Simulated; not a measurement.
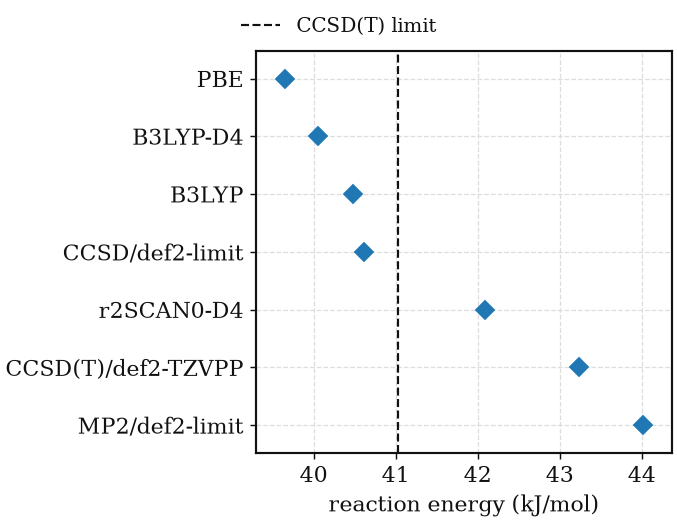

Electronic reaction energy of C₃H₁₀Ge ([CH3][GeH]([CH3])[CH3]) → C₃H₁₀Ge (C[CH2][GeH2][CH3]) (SMILES in brackets) at several levels (functionals in def2-TZVPP unless a basis is named), isolated molecules at PBE0-D4 triple-zeta geometries, minima by their frequencies, no zero-point or thermal terms. The line is frozen-core CCSD(T) at the basis limit (MP2 extrapolated from triple and quadruple zeta, plus CCSD(T) less MP2 in a smaller set). No dispersion term is added to PBE and B3LYP. The distance of CCSD(T)/def2-TZVPP to the limit includes basis error.

Q: Which level comes closest to the line (CCSD(T) limit), and which misses most?

A: Closest CCSD/def2-limit (40.6 kJ/mol), against 41.0 kJ/mol; farthest MP2/def2-limit (44.0 kJ/mol).

Q: What range do the values span, the line included?

A: From 39.6 kJ/mol (PBE) to 44.0 kJ/mol (MP2/def2-limit).

Known limits of this run: no scalar relativity up to krypton; outer-core shells are correlated without core-valence functions, which makes the correlated values less sure; one conformer of each flexible molecule.
